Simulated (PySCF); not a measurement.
**NMR shielding calculation of C5H5O2 (charge −1)**

System: C5H5O2, charge −1.
Method: GIAO PBE0/pcSseg-1 NMR shielding, non-relativistic, gas phase (PySCF 2.14.0).

The geometry comes from this level: GFN2-xTB. Figures and captions count atoms from 1; the log counts them from 0 in places.

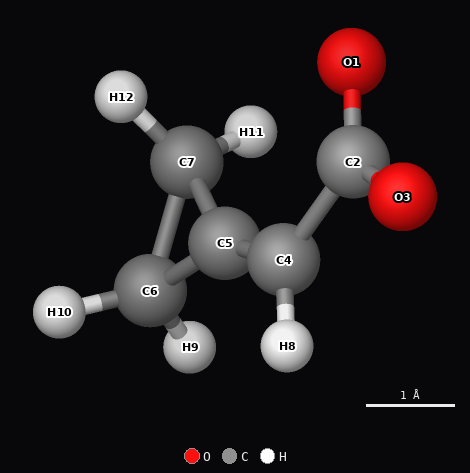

Figure 1. The structure as given in the input (ball-and-stick view, seen at a tilt; atoms are numbered from 1 in the order of the input).

## The input
```
{"job": {"kind": "nmr", "xc": "PBE0", "basis": "pcSseg-1"}, "charge": -1, "multiplicity": 1}
O      1.828560     1.727620     0.104588
C      2.201525     0.548793     0.140305
O      3.350406     0.086904     0.220657
C      1.085707    -0.543487     0.075901
C     -0.194093    -0.291425    -0.012503
C     -1.585720    -0.778861    -0.101381
C     -1.262734     0.705006    -0.092535
H      1.450261    -1.566521     0.108275
H     -1.930564    -1.224047    -1.027961
H     -2.052673    -1.209233     0.777475
H     -1.385908     1.264380    -1.010699
H     -1.503568     1.280185     0.791852
```

The first line tells a small driver script what to run in PySCF; the rest is the geometry in Å.

Hardware: 1 CPU thread, shared host.

Launched with:
```bash
OMP_NUM_THREADS=1 python <driver script> task.json out
```

## Log
```
coarse grid: 10704 points
cycle   1  E = -343.2556327397  dE =  1.253e+00  |g| = 1.081e+00  |ddm| = 3.289e+00
cycle   2  E = -342.9589676687  dE =  2.967e-01  |g| = 1.688e+00  |ddm| = 4.487e+00
cycle   3  E = -343.4818114175  dE = -5.228e-01  |g| = 1.607e-01  |ddm| = 3.216e+00
cycle   4  E = -343.4869888129  dE = -5.177e-03  |g| = 8.110e-02  |ddm| = 2.980e-01
cycle   5  E = -343.4880137824  dE = -1.025e-03  |g| = 4.619e-02  |ddm| = 1.121e-01
cycle   6  E = -343.4884099246  dE = -3.961e-04  |g| = 6.218e-03  |ddm| = 4.629e-02
cycle   7  E = -343.4884163404  dE = -6.416e-06  |g| = 2.925e-03  |ddm| = 8.416e-03
final grid: 105320 points
cycle   8  E = -343.5518868419  dE = -1.169e-05  |g| = 1.232e-02  |ddm| = 4.175e-02
cycle   9  E = -343.5518385845  dE =  4.826e-05  |g| = 2.021e-02  |ddm| = 3.329e-02
cycle  10  E = -343.5519151656  dE = -7.658e-05  |g| = 1.521e-03  |ddm| = 2.130e-02
cycle  11  E = -343.5519156553  dE = -4.897e-07  |g| = 4.324e-04  |ddm| = 1.744e-03
cycle  12  E = -343.5519156862  dE = -3.084e-08  |g| = 1.617e-04  |ddm| = 5.643e-04
cycle  13  E = -343.5519156910  dE = -4.807e-09  |g| = 5.196e-05  |ddm| = 1.826e-04
cycle  14  E = -343.5519156916  dE = -5.978e-10  |g| = 1.127e-05  |ddm| = 5.949e-05
```

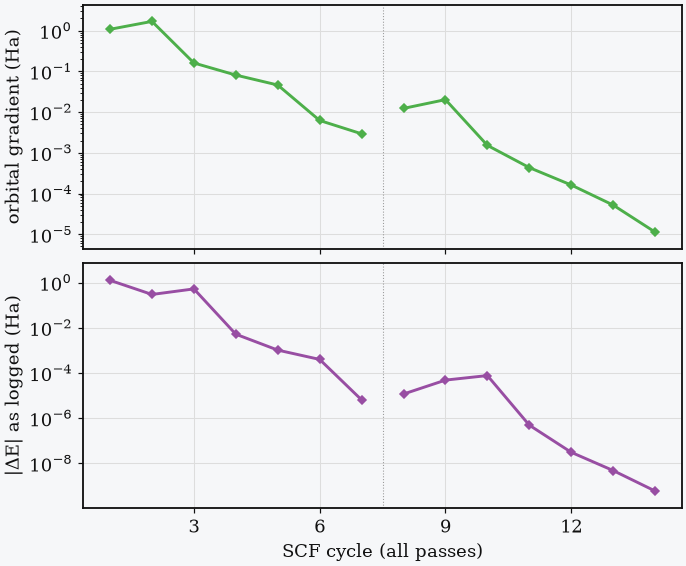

Figure 2. Convergence of the self-consistent field: orbital gradient and size of the energy change against the SCF cycle. The dotted line marks the change from a coarse to the final integration grid. The first 7 cycles use a coarse grid, the final grid takes over at cycle 8, and the field converges after 14 cycles in all.

```
converged SCF energy = -343.5519156916

GIAO shielding tensors (ppm)
atom      isotropic    diamagn.    paramagn.     s11        s22        s33       span
  0 O       13.960     410.832    -396.872   -172.811    -44.327    259.018    431.828
  1 C       20.017     241.586    -221.570    -73.293     60.308     73.035    146.328
  2 O      -26.550     405.746    -432.296   -203.487    -77.337    201.174    404.661
  3 C       44.940     254.240    -209.300    -42.813     57.120    120.513    163.326
  4 C       69.718     259.905    -190.187    -17.690     29.877    196.967    214.657
  5 C      185.929     255.561     -69.632    160.880    170.048    226.860     65.980
  6 C      180.400     248.611     -68.211    153.585    169.969    217.647     64.062
  7 H       25.373      33.549      -8.176     23.211     23.548     29.360      6.149
  8 H       31.375      31.629      -0.253     26.203     27.918     40.005     13.802
  9 H       31.373      31.631      -0.258     26.204     27.914     40.002     13.798
 10 H       30.633      30.487       0.146     26.303     26.824     38.771     12.468
 11 H       30.633      30.493       0.141     26.319     26.811     38.770     12.452
```

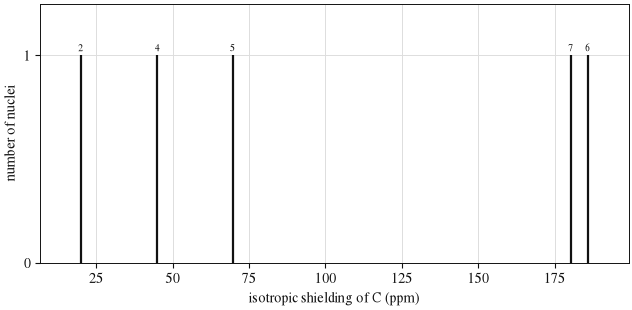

Figure 3. Isotropic shieldings of the carbon nuclei in this fixed geometry, labelled by atom number; shielding grows to the right, so chemical shift grows to the left. The least shielded is C2 (20.0 ppm), the most shielded C6 (185.9 ppm).

## Key numbers

```json
{"quantity": "outcome", "value": "converged"}
{"quantity": "total energy", "value": "−343.551916 hartree"}
{"quantity": "HOMO", "value": "−1.06 eV"}
{"quantity": "LUMO", "value": "4.06 eV"}
{"quantity": "isotropic shielding, O", "value": "−26.6 to 14.0 ppm"}
{"quantity": "isotropic shielding, C", "value": "20.0 to 185.9 ppm"}
{"quantity": "isotropic shielding, H", "value": "25.4 to 31.4 ppm"}
{"quantity": "wall time", "value": "14 s"}
{"quantity": "peak memory", "value": "0.69 GiB"}
```

Hardware used: one thread of Arm Neoverse V1. The machine was shared with other jobs.
